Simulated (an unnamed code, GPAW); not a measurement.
# Dielectric function and optical constants of KHgClF2 (model structure)

Aim: the dielectric function of KHgClF2 (model structure), and the optical constants that follow from it. The cell was made here by substitution or stacking, whether or not such a phase is known. It was built so: 1 of the 3 F atoms of the cell replaced by Cl in the Cmmm structure of KHgF3. The cell is first relaxed with the unnamed code.

Main program and level: GPAW 26.7.0; DFT, PBE, plane-wave PAW (GPAW data sets), scalar-relativistic, RPA, optical limit.

## Step 1: The starting structure

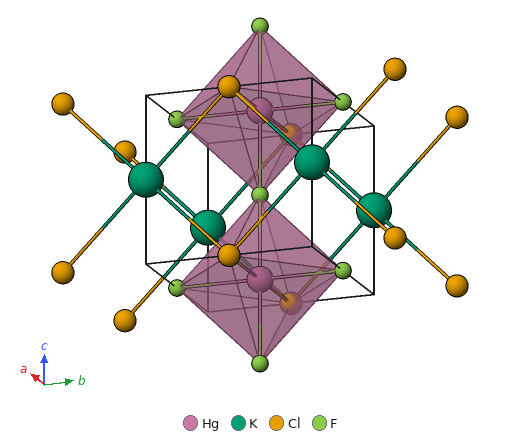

Start, viewed from a free direction; mercury pink, potassium teal, chlorine orange, fluorine green. Some periodic images of atoms are drawn too.

## Step 2: Relaxation

The structure was built or cut out here, so it is relaxed before any spectrum is computed.

This step: DFT, PBE, plane-wave PAW, default files, scalar-relativistic, relaxation (unnamed code).

Contents of input.yaml:

```yaml
crystal:
  lattice:
    - [3.34812253, -3.39132411, 0.0]
    - [3.34812253, 3.39132411, 0.0]
    - [0.0, 0.0, 4.75757411]
  atoms:
    - { symbol: Hg, position: [0.5, 0.5, 0.0] }
    - { symbol: K, position: [0.0, 0.0, 0.5] }
    - { symbol: Cl, position: [0.0, 0.5, 0.0] }
    - { symbol: F, position: [0.5, 0.0, 0.0] }
    - { symbol: F, position: [0.5, 0.5, 0.5] }
kpoints:
  mp_grid: { grid: [5, 5, 5] }
scf:
  occupations: { method: fermi_dirac, width: 0.05 }
hamiltonian:
  xc: pbe
output:
  forces: true
  stress: true
relax:
  f_tol: 0.02
  max_steps: 50
  cell: {}
```

On the command line:

```bash
dft run input.yaml --threads 1 --pin off --max-ram 4096MiB --backend cpu --events-out ev --progress --plain --runs-dir out
```

Numbers of over 12 decimals in the logs are rounded to 6 here.

What it wrote:

```text
Engine: dft, x86_64-unknown-linux-gnu
Pseudopotentials: kind: paw
Pseudopotential: Hg, paw, valence charge 20, recommended cutoff 420 eV (normal), Hg.paw
Pseudopotential: K, paw, valence charge 9, recommended cutoff 420 eV (normal), K.paw
Pseudopotential: Cl, paw, valence charge 7, recommended cutoff 420 eV (normal), Cl.paw
Pseudopotential: F, paw, valence charge 7, recommended cutoff 420 eV (normal), F.paw
Functional definition: PBE
  parameter kappa = 0.804
  parameter beta = 0.066725
  exchange = pbe_x(kappa = kappa, mu = beta*pi^2/3)
  correlation = pbe_c(beta = beta)
Crystal: 5 atoms, lattice volume = 108.040 Å³
Basis set: ecut = 420 eV, 2103 PW (Γ), exchange–correlation on 64×64×64 points (8 copies of the dense FFT grid, shifted against one another)
Bands: 30, of which v1, the nominal top of the filled ones, is band 25 counted from 1 (24 counted from 0)
Symmetry: 4 space group operations
Space group: P2/m (ITA 10), of the structure as read, at distance tolerance 4.8e-5 Å
k-points: 39 of 125
Non-local potential: Hg, projectors of the file, l = 0: 3, l = 1: 2, l = 2: 2, l = 3: 1
Non-local potential: K, projectors of the file, l = 0: 3, l = 1: 2, l = 2: 2
Non-local potential: Cl, projectors of the file, l = 0: 2, l = 1: 2, l = 2: 2
Non-local potential: F, projectors of the file, l = 0: 2, l = 1: 2, l = 2: 1
PAW form: soft (Blöchl's): semilocal exchange-correlation on the pseudo side does not see the compensation charge
PAW one-centre angular grid: Hg, 590 points (default); XC on 64 Gauss nodes
PAW one-centre angular grid: K, 110 points (default); XC on 64 Gauss nodes
PAW one-centre angular grid: Cl, 110 points (default); XC on 64 Gauss nodes
PAW one-centre angular grid: F, 110 points (default); XC on 64 Gauss nodes
Initial density: superposition of atomic densities (neutral atoms: chi_scale 0, normalization atom), corrected by the library's trained network
Initial wavefunctions: pseudopotential atomic-orbital guess
Functional: x = pbe(κ = 0.804, μ = 0.219515), c = pbe(β = 0.066725)
SCF iter   1: F=—  HF=-18049.861737 eV  |F-HF|=—  |Δ(HF+E_count)|=         —  Δρ=1.74e-3  dr2=4.25e-3  ethr=1.77e-3  ⟨swp⟩=6.5  Hψ=5212  notcnv=0
preconditioner: auto → Resta (q_TF=auto, 2.400 Å⁻¹)  ε∞=3.8  [insulator: Δε(μ)=0.307 eV  Ē_g=13.590 eV  σ=0.050 eV  W_gap=0.86  n_scr=26 (ndim 8)  ℏωp=22.6 eV  f_vac=0.177  D(μ)=0.07/eV (n_scr^D=0)  ε∞_Penn≈3.8]
SCF iter   2: F=—  HF=-18049.862388 eV  |F-HF|=—  |Δ(HF+E_count)|=   6.51e-4  Δρ=1.03e-3  dr2=1.28e-3  ethr=8.50e-6  ⟨swp⟩=2.2  Hψ=2242  notcnv=0  defer=2
SCF iter   3: F=—  HF=-18049.862167 eV  |F-HF|=—  |Δ(HF+E_count)|=   2.21e-4  Δρ=5.22e-4  dr2=4.19e-4  ethr=2.56e-6  ⟨swp⟩=2.2  Hψ=1666  notcnv=0  defer=2
SCF iter   4: F=—  HF=-18049.862074 eV  |F-HF|=—  |Δ(HF+E_count)|=   9.31e-5  Δρ=1.21e-4  dr2=3.75e-5  ethr=8.38e-7  ⟨swp⟩=2.1  Hψ=1613  notcnv=0  defer=4
SCF iter   5: F=—  HF=-18049.862478 eV  |F-HF|=—  |Δ(HF+E_count)|=   4.04e-4  Δρ=4.24e-5  dr2=3.80e-6  ethr=7.50e-8  ⟨swp⟩=2.2  Hψ=1858  notcnv=0  defer=3
SCF iter   6: F=—  HF=-18049.862478 eV  |F-HF|=—  |Δ(HF+E_count)|=   1.62e-7  Δρ=1.53e-5  dr2=1.98e-7  ethr=7.60e-9  ⟨swp⟩=2.0  Hψ=1702  notcnv=0  defer=3
SCF iter   7: F=—  HF=-18049.862478 eV  |F-HF|=—  |Δ(HF+E_count)|=   1.36e-7  Δρ=1.88e-5  dr2=2.54e-7  ethr=2.00e-10  ⟨swp⟩=4.9  Hψ=4144  notcnv=0
SCF iter   8: F=-18049.862478 eV  HF=-18049.862478 eV  |F-HF|=1.60e-8  |Δ(HF+E_count)|=   4.81e-8  Δρ=5.16e-6  dr2=1.99e-8  ethr=2.00e-10  ⟨swp⟩=3.0  Hψ=4372  notcnv=0
SCF 1 converged in 8 iterations: F = -18049.862478 eV  dr2 = 1.99e-8
  greatest PAW one-centre occupation: 1.000 electrons in one spin orbital (limit 2), on the Hg atom at site 0 (counted from 0), in its partial waves of l = 1
relax step   1: F+E_penalty+E_count = -18049.86247824 eV  Δ(F+E_penalty+E_count) = +0.000e0 eV  max|allowed force component| = 5.264e-28 eV/Å  Δτ_max = 0.0000 Å  P = +2.772 GPa  Ω = 108.040 Å³  (8 SCF iters, dr2 threshold 1.00e-7 eV, accepted)
Crystal: 5 atoms, lattice volume = 111.900 Å³
Basis set: ecut = 420 eV, 2181 PW (Γ), exchange–correlation on 64×64×64 points (8 copies of the dense FFT grid, shifted against one another)
Initial density: handed on by an earlier stage of this run
Initial wavefunctions: those handed on with the density
iter 1 solved again at ethr=1.79e-5 eV; its pass at ethr=3.10e-3 eV (dr2=8.95e-3 eV) is discarded
SCF iter   1: F=—  HF=-18050.022143 eV  |F-HF|=—  |Δ(HF+E_count)|=         —  Δρ=3.04e-3  dr2=8.56e-3  ethr=1.79e-5  ⟨swp⟩=2.1  Hψ=6572  notcnv=0
preconditioner: auto → Resta (q_TF=auto, 2.386 Å⁻¹)  ε∞=3.7  [insulator: Δε(μ)=0.375 eV  Ē_g=13.437 eV  σ=0.050 eV  W_gap=0.92  n_scr=26 (ndim 8)  ℏωp=22.2 eV  f_vac=0.190  D(μ)=0.04/eV (n_scr^D=0)  ε∞_Penn≈3.7]
SCF iter   2: F=—  HF=-18050.020218 eV  |F-HF|=—  |Δ(HF+E_count)|=   1.93e-3  Δρ=1.64e-3  dr2=2.47e-3  ethr=1.71e-5  ⟨swp⟩=2.7  Hψ=1833  notcnv=0
SCF iter   3: F=—  HF=-18050.019776 eV  |F-HF|=—  |Δ(HF+E_count)|=   4.42e-4  Δρ=1.01e-3  dr2=8.63e-4  ethr=4.94e-6  ⟨swp⟩=2.4  Hψ=1866  notcnv=0
SCF iter   4: F=—  HF=-18050.019604 eV  |F-HF|=—  |Δ(HF+E_count)|=   1.73e-4  Δρ=2.37e-4  dr2=7.99e-5  ethr=1.73e-6  ⟨swp⟩=2.0  Hψ=1948  notcnv=0
SCF iter   5: F=—  HF=-18050.020277 eV  |F-HF|=—  |Δ(HF+E_count)|=   6.73e-4  Δρ=7.33e-5  dr2=7.71e-6  ethr=1.60e-7  ⟨swp⟩=2.0  Hψ=1657  notcnv=0
SCF iter   6: F=—  HF=-18050.020280 eV  |F-HF|=—  |Δ(HF+E_count)|=   2.66e-6  Δρ=2.31e-5  dr2=6.25e-7  ethr=1.54e-8  ⟨swp⟩=2.1  Hψ=1822  notcnv=0
SCF iter   7: F=-18050.020280 eV  HF=-18050.020280 eV  |F-HF|=5.35e-8  |Δ(HF+E_count)|=   3.33e-7  Δρ=1.74e-5  dr2=2.66e-7  ethr=1.00e-9  ⟨swp⟩=4.1  Hψ=3804  notcnv=0
SCF 2 converged in 7 iterations: F = -18050.020280 eV  dr2 = 2.66e-7
  greatest PAW one-centre occupation: 1.000 electrons in one spin orbital (limit 2), on the Hg atom at site 0 (counted from 0), in its partial waves of l = 0
relax step   2: F+E_penalty+E_count = -18050.02027980 eV  Δ(F+E_penalty+E_count) = -1.578e-1 eV  max|allowed force component| = 7.573e-29 eV/Å  Δτ_max = 0.0000 Å  P = +0.434 GPa  Ω = 111.900 Å³  energy of the carried Pulay correction = -6.165e-3 eV  (7 SCF iters, dr2 threshold 5.00e-7 eV, accepted)
Crystal: 5 atoms, lattice volume = 111.695 Å³
Basis set: ecut = 420 eV, 2177 PW (Γ), exchange–correlation on 64×64×64 points (8 copies of the dense FFT grid, shifted against one another)
iter 1 solved again at ethr=4.40e-5 eV; its pass at ethr=3.10e-3 eV (dr2=2.20e-2 eV) is discarded
SCF iter   1: F=—  HF=-18050.094211 eV  |F-HF|=—  |Δ(HF+E_count)|=         —  Δρ=3.95e-3  dr2=2.22e-2  ethr=4.40e-5  ⟨swp⟩=2.5  Hψ=6520  notcnv=0
preconditioner: auto → Resta (q_TF=auto, 2.386 Å⁻¹)  ε∞=3.7  [insulator: Δε(μ)=0.498 eV  Ē_g=13.402 eV  σ=0.050 eV  W_gap=0.97  n_scr=26 (ndim 8)  ℏωp=22.2 eV  f_vac=0.193  D(μ)=0.02/eV (n_scr^D=0)  ε∞_Penn≈3.7]
SCF iter   2: F=—  HF=-18050.088952 eV  |F-HF|=—  |Δ(HF+E_count)|=   5.26e-3  Δρ=2.21e-3  dr2=4.84e-3  ethr=4.40e-5  ⟨swp⟩=2.0  Hψ=1573  notcnv=0
SCF iter   3: F=—  HF=-18050.087805 eV  |F-HF|=—  |Δ(HF+E_count)|=   1.15e-3  Δρ=9.13e-4  dr2=1.83e-3  ethr=9.68e-6  ⟨swp⟩=2.0  Hψ=1790  notcnv=0
SCF iter   4: F=—  HF=-18050.087296 eV  |F-HF|=—  |Δ(HF+E_count)|=   5.09e-4  Δρ=3.17e-4  dr2=1.67e-4  ethr=3.65e-6  ⟨swp⟩=2.3  Hψ=1665  notcnv=0
SCF iter   5: F=—  HF=-18050.087968 eV  |F-HF|=—  |Δ(HF+E_count)|=   6.72e-4  Δρ=8.60e-5  dr2=1.24e-5  ethr=3.34e-7  ⟨swp⟩=2.2  Hψ=1845  notcnv=0
SCF iter   6: F=—  HF=-18050.087973 eV  |F-HF|=—  |Δ(HF+E_count)|=   5.04e-6  Δρ=7.22e-5  dr2=4.20e-6  ethr=2.49e-8  ⟨swp⟩=2.0  Hψ=1892  notcnv=0
SCF iter   7: F=—  HF=-18050.087973 eV  |F-HF|=—  |Δ(HF+E_count)|=   4.54e-8  Δρ=3.90e-5  dr2=1.24e-6  ethr=8.40e-9  ⟨swp⟩=2.0  Hψ=1946  notcnv=0
SCF iter   8: F=-18050.087973 eV  HF=-18050.087973 eV  |F-HF|=3.08e-8  |Δ(HF+E_count)|=   2.70e-7  Δρ=1.20e-5  dr2=1.34e-7  ethr=1.00e-9  ⟨swp⟩=4.0  Hψ=3600  notcnv=0
SCF 3 converged in 8 iterations: F = -18050.087973 eV  dr2 = 1.34e-7
relax step   3: F+E_penalty+E_count = -18050.08797319 eV  Δ(F+E_penalty+E_count) = -6.769e-2 eV  max|allowed force component| = 2.739e-28 eV/Å  Δτ_max = 0.0000 Å  P = +0.184 GPa  Ω = 111.695 Å³  energy of the carried Pulay correction = -6.430e-3 eV  (8 SCF iters, dr2 threshold 5.00e-7 eV, accepted)
[... from here on, the SCF cycles and remarks between the steps are left out ...]
relax step   4: F+E_penalty+E_count = -18050.09517646 eV  Δ(F+E_penalty+E_count) = -7.203e-3 eV  max|allowed force component| = 8.741e-29 eV/Å  Δτ_max = 0.0000 Å  P = +0.105 GPa  Ω = 111.714 Å³  energy of the carried Pulay correction = -6.700e-3 eV  (6 SCF iters, dr2 threshold 5.00e-7 eV, accepted)
relax step   5: F+E_penalty+E_count = -18050.09484629 eV  Δ(F+E_penalty+E_count) = +3.302e-4 eV  max|allowed force component| = 1.037e-29 eV/Å  Δτ_max = 0.0000 Å  P = -0.032 GPa  Ω = 112.015 Å³  energy of the carried Pulay correction = -7.163e-3 eV  (5 SCF iters, dr2 threshold 9.39e-8 eV, accepted)
relax step   6: F+E_penalty+E_count = -18050.12567091 eV  Δ(F+E_penalty+E_count) = -3.082e-2 eV  max|allowed force component| = 7.928e-30 eV/Å  Δτ_max = 0.0000 Å  P = +0.371 GPa  Ω = 112.015 Å³  stress off target by 1.01e0 GPa  SCF on the basis re-selected at this cell (its energy is not comparable with the rows above)  (9 SCF iters)
relax step   7: F+E_penalty+E_count = -18050.12998518 eV  Δ(F+E_penalty+E_count) = -4.314e-3 eV  max|allowed force component| = 5.049e-30 eV/Å  Δτ_max = 0.0000 Å  P = +0.123 GPa  Ω = 112.796 Å³  energy of the carried Pulay correction = -1.354e-3 eV  (6 SCF iters, dr2 threshold 5.00e-7 eV, accepted)
relax step   8: F+E_penalty+E_count = -18050.12981609 eV  Δ(F+E_penalty+E_count) = +1.691e-4 eV  max|allowed force component| = 3.023e-28 eV/Å  Δτ_max = 0.0000 Å  P = -0.004 GPa  Ω = 113.202 Å³  energy of the carried Pulay correction = -2.058e-3 eV  (5 SCF iters, dr2 threshold 2.19e-7 eV, accepted)
relax step   9: F+E_penalty+E_count = -18050.13233847 eV  Δ(F+E_penalty+E_count) = -2.522e-3 eV  max|allowed force component| = 3.458e-28 eV/Å  Δτ_max = 0.0000 Å  P = +0.013 GPa  Ω = 113.202 Å³  stress off target by 8.95e-2 GPa  SCF on the basis re-selected at this cell (its energy is not comparable with the rows above)  (8 SCF iters)
relax step  10: F+E_penalty+E_count = -18050.13229130 eV  Δ(F+E_penalty+E_count) = +4.717e-5 eV  max|allowed force component| = 7.542e-29 eV/Å  Δτ_max = 0.0000 Å  P = +0.002 GPa  Ω = 113.268 Å³  energy of the carried Pulay correction = -1.261e-4 eV  (6 SCF iters, dr2 threshold 2.00e-8 eV, accepted)
iter 1 solved again at ethr=2.05e-7 eV; its pass at ethr=3.10e-3 eV (dr2=1.03e-4 eV) is discarded
SCF iter   1: F=—  HF=-18050.131910 eV  |F-HF|=—  |Δ(HF+E_count)|=         —  Δρ=6.93e-5  dr2=1.70e-7  ethr=2.05e-7  ⟨swp⟩=3.0  Hψ=7926  notcnv=0
preconditioner: auto → Resta (q_TF=auto, 2.381 Å⁻¹)  ε∞=3.7  [insulator: Δε(μ)=0.583 eV  Ē_g=13.375 eV  σ=0.050 eV  W_gap=0.98  n_scr=28 (ndim 8)  ℏωp=22.1 eV  f_vac=0.196  D(μ)=0.01/eV (n_scr^D=0)  ε∞_Penn≈3.7]
SCF iter   2: F=—  HF=-18050.132303 eV  |F-HF|=—  |Δ(HF+E_count)|=   3.93e-4  Δρ=3.48e-5  dr2=4.62e-8  ethr=3.41e-10  ⟨swp⟩=3.0  Hψ=2604  notcnv=0
SCF iter   3: F=—  HF=-18050.132356 eV  |F-HF|=—  |Δ(HF+E_count)|=   5.28e-5  Δρ=1.49e-5  dr2=8.35e-9  ethr=9.24e-11  ⟨swp⟩=2.0  Hψ=1869  notcnv=0
SCF iter   4: F=—  HF=-18050.132368 eV  |F-HF|=—  |Δ(HF+E_count)|=   1.17e-5  Δρ=1.86e-6  dr2=2.20e-9  ethr=1.67e-11  ⟨swp⟩=2.0  Hψ=1990  notcnv=0
SCF iter   5: F=—  HF=-18050.132368 eV  |F-HF|=—  |Δ(HF+E_count)|=   2.67e-8  Δρ=3.10e-7  dr2=1.25e-10  ethr=4.40e-12  ⟨swp⟩=2.1  Hψ=1945  notcnv=0
SCF iter   6: F=-18050.132368 eV  HF=-18050.132368 eV  |F-HF|=1.16e-10  |Δ(HF+E_count)|=  2.04e-10  Δρ=1.16e-7  dr2=2.98e-11  ethr=1.00e-12  ⟨swp⟩=4.0  Hψ=3858  notcnv=0
SCF 11 converged in 6 iterations: F = -18050.132368 eV  dr2 = 2.98e-11
relax step  11: F+E_penalty+E_count = -18050.13236793 eV  Δ(F+E_penalty+E_count) = -7.663e-5 eV  max|allowed force component| = 7.668e-29 eV/Å  Δτ_max = 0.0000 Å  P = +0.003 GPa  Ω = 113.268 Å³  stress off target by 1.36e-2 GPa  SCF on the basis re-selected at this cell (its energy is not comparable with the rows above)  (6 SCF iters)
basis re-selected at this cell: Δ(F+E_penalty+E_count) = -7.663e-5 eV, ΔP = +0.001 GPa vs the last step (what re-selecting the basis moved, of the pressure what is left beyond the Pulay correction that the steps carried, after the strain that the cell walked since its last selection, with what the two solves' SCF thresholds leave and, on support functions, any second-order correction that the steps lacked; it is no m [...]
SCF converged after 6 iterations
Free energy (F): -18050.132368 eV
Harris-Foulkes:  -18050.132368 eV  (|F-HF|=1.16e-10)
Internal energy: -18050.132171 eV  (E = F + TS)
E sigma→0 (E₀):  -18050.132269 eV
Entropy (-TS):   -0.000197 eV (-0.039 meV/atom)
Fermi energy:    3.731143 eV
--- Per-component energies (eV) ---
  E_band       = -742.568801
  E_kinetic    = 1427.058519
  E_local      = -6068.625467  (includes V_loc(G=0)·N_el)
  E_nonlocal   = 264.263030
  E_hartree    = 2491.278523
  E_xc         = -620.105512
  E_vxc        = -750.715578  (∫ρ·V_xc dr)
  E_paw        = -11786.184818  (= ΣΔE_a)
  E_vpaw       = -597.111649  (= ΣTr[D̂ρ^β])
  E_aug_tail   = 0.005210  (compensation charges beyond the density's cutoff)
  E_ewald      = -3757.821656
  E_smearing   = -0.000197  (= −TS)
  E_closure    = 0.000000  (closes the sum)
  Σ components = -18050.132368   (vs F -18050.132368, Δ=0.00e0)
--- Forces (eV/Å), atoms counted from 1 ---
  atom   1  Hg     0.00000000     0.00000000     0.00000000
  atom   2  K     -0.00000000    -0.00000000     0.00000000
  atom   3  Cl     0.00000000    -0.00000000     0.00000000
  atom   4  F      0.00000000     0.00000000     0.00000000
  atom   5  F      0.00000000     0.00000000     0.00000000
  max |Σ_I F_I| component: 1.21e-28 eV/Å
--- Stress (GPa, compression-positive) ---
        0.006778      -0.008120       0.000000
       -0.008120       0.003994      -0.000000
        0.000000      -0.000000      -0.002752
  P = ⅓ Tr σ = 0.0027 GPa (0.027 kbar)
--- Relaxed structure (8 steps of the walk, 8 accepted, 3 SCFs on fresh bases) ---
  F+E_penalty+E_count = -18050.13236793 eV   max|allowed force component| = 7.668e-29 eV/Å   (the final SCF, on the basis selected at the relaxed cell)
  cell:  # Å, volume = 113.2684 Å³
    - [3.761780, -3.759170, 0]
    - [3.261444, 3.265208, 0]
    - [0, 0, 4.615042]
  atoms:
    - { symbol: Hg, position: [0.5, 0.500000, 0] }
    - { symbol: K, position: [0, 0, 0.500000] }
    - { symbol: Cl, position: [0, 0.5, 0] }
    - { symbol: F, position: [0.5, -5.551115123125783e-17, 0] }
    - { symbol: F, position: [0.5, 0.500000, 0.500000] }
```

The job ended after 75 s (1 thread of Intel Xeon Platinum 8488C (Sapphire Rapids), shared host; peak memory 0.49 GiB).

The steps of the relaxation:

| step | energy less that of the first step (eV) | largest force component (eV/Å) | pressure (GPa) | volume (Å³) |
| --- | --- | --- | --- | --- |
| 1 | 0.0000 | 0.0000 | 2.77 | 108.04 |
| 2 | -0.1578 | 0.0000 | 0.43 | 111.90 |
| 3 | -0.2255 | 0.0000 | 0.18 | 111.70 |
| 4 | -0.2327 | 0.0000 | 0.11 | 111.71 |
| 5 | -0.2324 | 0.0000 | -0.03 | 112.01 |
| 6* | -0.2632 | 0.0000 | 0.37 | 112.01 |
| 7 | -0.2675 | 0.0000 | 0.12 | 112.80 |
| 8 | -0.2673 | 0.0000 | 0.00 | 113.20 |
| 9* | -0.2699 | 0.0000 | 0.01 | 113.20 |
| 10 | -0.2698 | 0.0000 | 0.00 | 113.27 |
| 11* | -0.2699 | 0.0000 | 0.00 | 113.27 |

Relaxation steps marked * repeat the geometry before them on a plane-wave basis chosen anew for their cell, so energy and pressure can jump there.

Forces are held to the 4 operations that the run works with; a distortion that breaks them can't arise in this run.

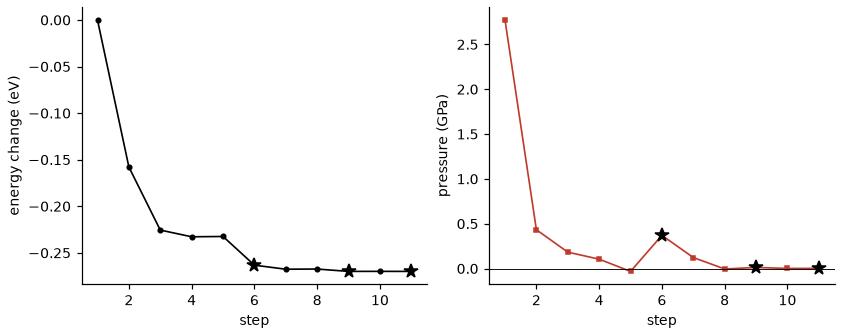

Energy and pressure along the relaxation. Stars mark steps on a basis chosen anew.

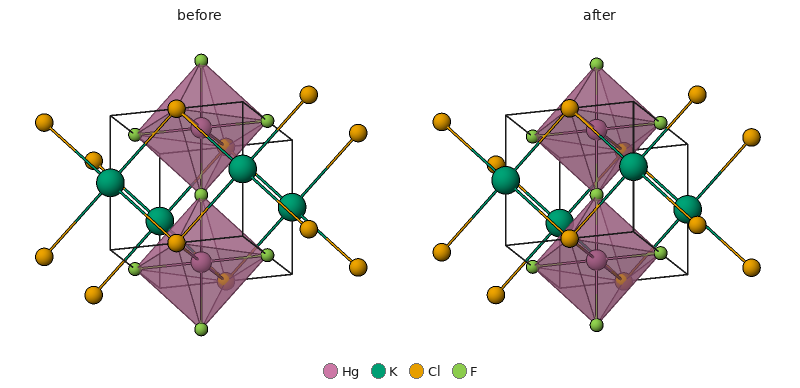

Before and after, at one scale.

| cell as run | before | after | change |
| --- | --- | --- | --- |
| a (Å) | 4.766 | 5.318 | +11.6 % |
| b (Å) | 4.766 | 4.615 | -3.2 % |
| c (Å) | 4.758 | 4.615 | -3.0 % |
| γ (°) | 90.73 | 90.01 | -0.8 % |
| volume (Å³/atom) | 21.61 | 22.65 | +4.8 % |

The relaxed structure:

```xyz
5
Lattice="3.7618 -3.7592 0.0000 3.2614 3.2652 0.0000 0.0000 0.0000 4.6150" Properties=species:S:1:pos:R:3 pbc="T T T"
Hg    3.5116   -0.2470    0.0000
K     0.0000    0.0000    2.3075
Cl    1.6307    1.6326    0.0000
F     1.8809   -1.8796    0.0000
F     3.5116   -0.2470    2.3075
```

The relaxation ends with a pressure of 0.00 GPa.

(Continued in part 2 of 3.)

[Machine, clock and banner lines and Python warnings are left out of the logs.]

[Logs are printed without paths, hosts, clocks, repeated set-up lines and the standing remarks that a program may print on its own settings, such as how far it seeks lower states.]

[Hosts, paths, dates, database ids (printed as entryN), source tags and the programs' standing remarks are cut or masked in the printed files.]
